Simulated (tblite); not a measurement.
# CH10N2OSi2 (SMILES N[SiH2]C[SiH](N)O) at GFN1-xTB

Aim: the energy difference between two shapes of CH10N2OSi2 at GFN1-xTB, from 2 runs. 

The results are computed with tblite 0.8.0.

4 further runs of the same task are left out: 1 that didn't finish, 3 set aside as unsound or not needed.

## (1) The molecule

The species is CH10N2OSi2 (16 atoms), meant as a singlet with charge 0. SMILES: `N[SiH2]C[SiH](N)O`. Geometry: a rough force-field guess. This is one conformer, not always the lowest.

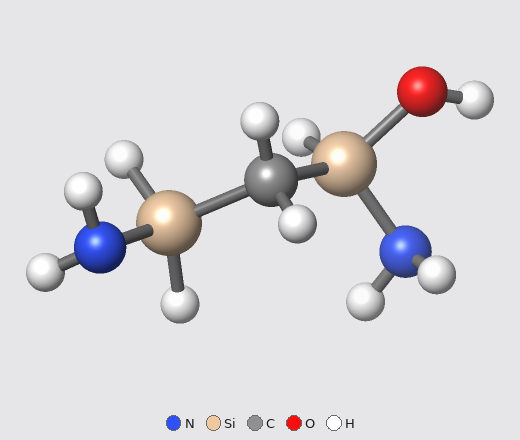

Viewed from a chosen angle; nitrogen blue, silicon light orange, carbon grey, oxygen red, hydrogen white.

## (2) Energy and gradient at GFN1-xTB

Input file job.py:

```python
import json
import numpy as np
from tblite.interface import Calculator

symbols = ["N", "Si", "C", "Si", "N", "O", "H", "H", "H", "H", "H", "H", "H", "H", "H", "H"]
numbers = np.array([7, 14, 6, 14, 7, 8, 1, 1, 1, 1, 1, 1, 1, 1, 1, 1])
positions = np.array([  # bohr
    [-2.008212, 0.274955, 5.292745],
    [-0.126234, -0.554257, 2.879943],
    [-1.576599, 0.145887, -0.177823],
    [0.649310, -0.553123, -2.634656],
    [2.586090, 1.885002, -3.409066],
    [-0.532903, -1.170496, -5.476237],
    [-3.538323, -0.861337, 5.231518],
    [-1.125899, -0.094486, 6.938129],
    [2.344205, 0.791039, 3.284722],
    [0.314828, -3.258266, 3.186834],
    [-2.157878, 2.095895, -0.219775],
    [-3.257510, -0.923131, -0.393819],
    [2.398818, -2.774118, -2.095139],
    [1.552032, 3.494293, -3.786633],
    [3.741658, 2.323040, -1.865160],
    [0.598098, -0.838849, -6.912996],
])

calc = Calculator("GFN1-xTB", numbers, positions, charge=0, uhf=0)
calc.set("verbosity", 0)
result = calc.singlepoint()

print(f"Energy: {result.get('energy') * 627.5095:.8f} kcal/mol")
eps = np.atleast_2d(result.get("orbital-energies")) * 27.211386
occ = np.atleast_2d(result.get("orbital-occupations"))
filled = occ.sum(axis=0) if eps.shape[0] == 1 else occ[0]
homo = np.nonzero(filled > 0.5)[0].max()
print(f"HOMO {eps[0, homo]:.4f} eV")
if homo + 1 < eps.shape[1]:
    print(f"LUMO {eps[0, homo + 1]:.4f} eV, gap {eps[0, homo + 1] - eps[0, homo]:.4f} eV")
mu = result.get("dipole") * 2.541746
print(f"|mu|: {np.linalg.norm(mu):.4f} D, components " + " ".join(f"{c:.4f}" for c in mu))
q = result.get("charges")
g = result.get("gradient")
print("atom     charge      dE/dx        dE/dy        dE/dz   (Eh/bohr)")
for i, s in enumerate(symbols):
    print(f"{s:<2}{i + 1:<3} {q[i]:9.4f} {g[i, 0]:12.7f} {g[i, 1]:12.7f} {g[i, 2]:12.7f}")
print(f"gradient norm {np.linalg.norm(g):.6f} Eh/bohr")
out = {k: np.asarray(result.get(k)).tolist() for k in ("energy", "gradient", "charges", "dipole", "orbital-energies", "orbital-occupations")}
out.update(symbols=symbols, positions=(positions * 0.529177210903).tolist())
json.dump(out, open("results.json", "w"))
```

Started as:

```console
$ python job.py
```

Log:

```text
Energy: -14083.21980339 kcal/mol
HOMO -10.7626 eV
LUMO -4.5849 eV, gap 6.1777 eV
|mu|: 2.3694 D, components -1.0679 1.3068 1.6632
atom     charge      dE/dx        dE/dy        dE/dz   (Eh/bohr)
N 1     -0.5063    0.0116034    0.0030567   -0.0190649
Si2      0.2895   -0.0471609    0.0088122   -0.0007900
C 3     -0.2135    0.0188940   -0.0104965   -0.0113111
Si4      0.4204   -0.0322176    0.0505023    0.0491422
N 5     -0.5098   -0.0189259   -0.0386687   -0.0323674
O 6     -0.5329   -0.0112419   -0.0022962    0.0082561
H 7      0.2122    0.0120147   -0.0054229   -0.0072823
H 8      0.2131    0.0048376   -0.0069234   -0.0119031
H 9     -0.0889    0.0122381    0.0063535    0.0026322
H 10    -0.0898   -0.0041463    0.0008743    0.0043874
H 11     0.0642    0.0056960   -0.0157160    0.0017380
H 12     0.0707    0.0248143    0.0142027    0.0016010
H 13    -0.0787    0.0121273   -0.0145717    0.0009225
H 14     0.1989   -0.0144075    0.0068631    0.0028768
H 15     0.1921    0.0060064   -0.0027852    0.0238710
H 16     0.3587    0.0198684    0.0062158   -0.0127084
gradient norm 0.126955 Eh/bohr
```

Run time: 0.29 s. Hardware: 1 thread of AMD EPYC (Zen 3), shared host.

## (3) The distorted shape

Input file script.py:

```python
import json
import numpy as np
from ase.io.zmatrix import parse_zmatrix
from tblite.ase import TBLite
from ase.units import kJ, mol as mol_
from ase.units import Debye

molecule = parse_zmatrix("""
N
Si 1 1.618074
C 2 1.854478 1 112.08256
Si 3 1.780646 2 109.15816 1 175.0328
N 4 1.745726 3 114.1814 2 -87.89515
O 4 1.651537 5 98.98699 3 123.44575
H 1 1.020713 2 109.74674 3 66.98532
H 1 1.054568 7 106.20661 2 -115.42322
H 2 1.510524 1 107.82447 7 -167.68919
H 2 1.461192 9 105.43099 1 -113.9575
H 3 1.073439 4 112.24418 6 -82.89667
H 3 1.047619 11 104.30546 4 -123.69668
H 4 1.491281 6 105.04229 5 -109.54859
H 5 1.000406 4 107.24044 13 179.2258
H 5 1.049711 14 109.72551 4 -115.4423
H 6 0.998894 4 116.38386 13 -75.27326
""")
start = molecule.get_positions()

molecule.calc = TBLite(method="GFN1-xTB", multiplicity=1)
print(f"Energy: {molecule.get_potential_energy() / (kJ / mol_):.6f} kJ/mol")
print(f"Dipole: {np.linalg.norm(molecule.get_dipole_moment()) / Debye:.4f} D")
for a, q in zip(molecule, molecule.get_charges()):
    print(f"{a.symbol}{a.index + 1} {q:+.4f}")
print("Forces (eV/angstrom):")
for a, F in zip(molecule, molecule.get_forces()):
    print(f"{a.symbol:<2} {F[0]:11.6f} {F[1]:11.6f} {F[2]:11.6f}")
json.dump(dict(energy=molecule.get_potential_energy(), forces=molecule.get_forces().tolist(), dipole=molecule.get_dipole_moment().tolist(), charges=molecule.get_charges().tolist(),
               symbols=molecule.get_chemical_symbols(), start=start.tolist(), final=molecule.positions.tolist()), open("results.json", "w"))
```

Started as:

```console
$ python script.py
```

Log:

```text
------------------------------------------------------------
  cycle        total energy    energy error   density error
------------------------------------------------------------
      1     -22.26156089544  -2.2494978E+01   6.1479663E-01
      2     -22.42548410485  -1.6392321E-01   3.1642866E-01
      3     -22.43207276745  -6.5886626E-03   8.1811540E-02
      4     -22.43307970385  -1.0069364E-03   2.3071063E-02
      5     -22.43395787717  -8.7817332E-04   6.7485381E-03
      6     -22.43420668176  -2.4880459E-04   7.4228756E-04
      7     -22.43420758113  -8.9937141E-07   2.4990393E-04
      8     -22.43420761102  -2.9894551E-08   9.1343137E-05
      9     -22.43420763650  -2.5476723E-08   3.1435506E-05
     10     -22.43420764050  -3.9971333E-09   4.3469891E-06
------------------------------------------------------------

 total:                                   0.033 sec
Energy: -58901.004056 kJ/mol
Dipole: 2.8904 D
N1 -0.4837
Si2 +0.2883
C3 -0.2177
Si4 +0.4167
N5 -0.5291
O6 -0.5278
H7 +0.2142
H8 +0.2107
H9 -0.0915
H10 -0.0939
H11 +0.0646
H12 +0.0700
H13 -0.0741
H14 +0.2040
H15 +0.1909
H16 +0.3584
Forces (eV/angstrom):
N    -4.000584   -1.662222   -0.720482
Si    4.174242   -1.468693    0.568173
C    -1.498489   -0.252786    0.433334
Si    3.913111   -0.153729   -0.483874
N    -1.055861   -2.100628    0.088092
O     1.363911    0.126458    0.484502
H    -0.592811    0.044316    0.455362
H    -0.289885    1.435094    0.126987
H    -0.254654    0.513154   -0.540544
H     0.295310    0.017434   -0.001617
H    -0.349544    0.562815    0.802710
H    -0.595850    0.902360   -1.625365
H    -0.340781    0.385212    0.289461
H     0.093843    0.258812    0.815543
H     0.706533    1.285761    0.189811
H    -1.568490    0.106643   -0.882092
```

Run time: 2.1 s. Hardware: 1 thread of AMD EPYC (Zen 3), shared host; peak memory 0.091 GiB.

## (4) Summary of results

Level: GFN1-xTB.

```
                                 quantity         value
                first shape: total energy  -22.44304 Eh
               first shape: dipole moment        2.37 D
                 first shape: HOMO energy     -10.76 eV
                 first shape: LUMO energy      -4.58 eV
               first shape: HOMO–LUMO gap       6.18 eV
    first shape: largest force on an atom    3.984 eV/Å
            distorted shape: total energy  -22.43421 Eh
           distorted shape: dipole moment        2.89 D
distorted shape: largest force on an atom    4.461 eV/Å
   energy change with the atoms displaced      0.240 eV
```

**Reading.** With the atoms displaced the energy rises by 0.24 eV (5.5 kcal/mol). The first shape isn't relaxed at this level, so the change isn't measured from a minimum. The largest force (first shape) is 3.98 eV/Å: the shape isn't a stationary point for this species at this level. Mulliken charges (first shape) run from -0.53 on O6 to +0.42 on Si4.
